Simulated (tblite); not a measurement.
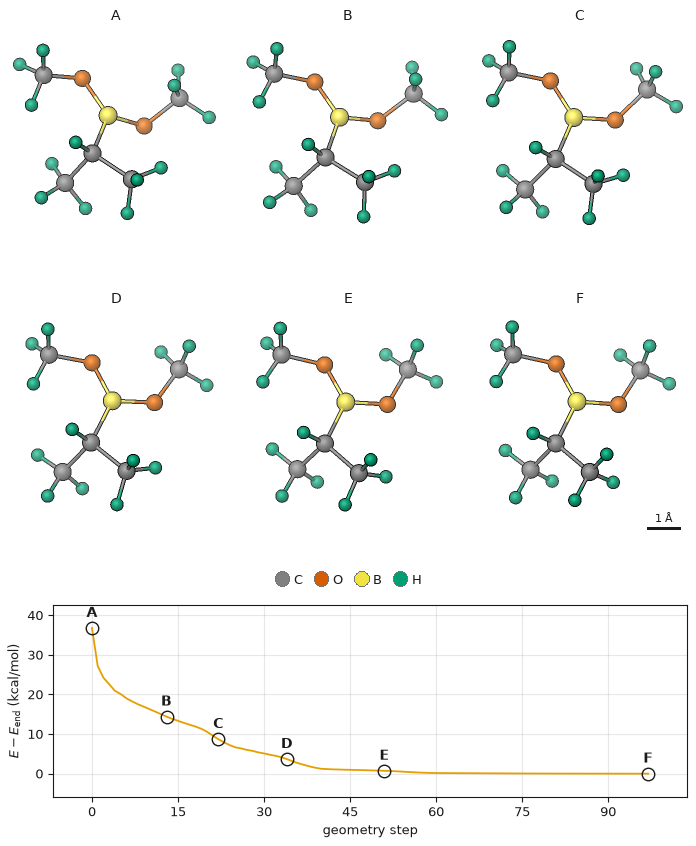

Frames of a relaxation of C$_{5}$H$_{13}$BO$_{2}$, marked on the history of the run. Style: ball-and-stick. Shown at a tilt.

All numbers below come from GFN2-xTB geometry optimisation, gas phase (tblite). 

### Describe the path.

The energy falls by 36.8 kcal/mol in 97 geometry steps. The largest move after the best rigid fit is that of an H atom, 1.14 Å. By element the largest moves are H 1.14 Å, O 0.82 Å, C 0.44 Å, B 0.30 Å. Among the contacts that change: B–O 1.468 → 1.352 Å, B–O 1.450 → 1.360 Å, B–C 1.583 → 1.615 Å, C–H 1.123 → 1.093 Å. Among the angles between lasting bonds that change: C–O–B 110.5° → 122.5°, B–O–C 114.7° → 126.5°, H–C–H 115.3° → 108.5°. Among other motions, groups turn about B–O by about 70°, C–O by about 55°, C–C by about 50°. The run took 2 s on 1 thread of Intel(R) Xeon(R) Processor @ 2.50GHz, on a shared host. From step 0 to 13: an H atom moves most (0.35 Å), energy −22.4 kcal/mol. From step 13 to 22: O and H atoms move most (0.36 Å), energy −5.68 kcal/mol. From step 22 to 34: an H atom moves most (0.35 Å), energy −5.05 kcal/mol. From step 34 to 51: an H atom moves most (0.31 Å), energy −2.95 kcal/mol. From step 51 to 97: an H atom moves most (0.29 Å), energy −0.72 kcal/mol.

```csv
step,"E − E(0), kcal/mol"
0,0.00
1,-9.58
2,-12.55
3,-14.17
4,-15.85
5,-16.66
6,-17.74
7,-18.52
8,-19.23
9,-19.84
10,-20.47
15,-23.44
19,-25.40
24,-29.55
28,-31.02
33,-32.61
37,-34.57
42,-35.69
47,-35.87
51,-36.05
56,-36.42
60,-36.61
65,-36.65
70,-36.69
74,-36.72
79,-36.74
83,-36.76
88,-36.76
92,-36.77
97,-36.77
```
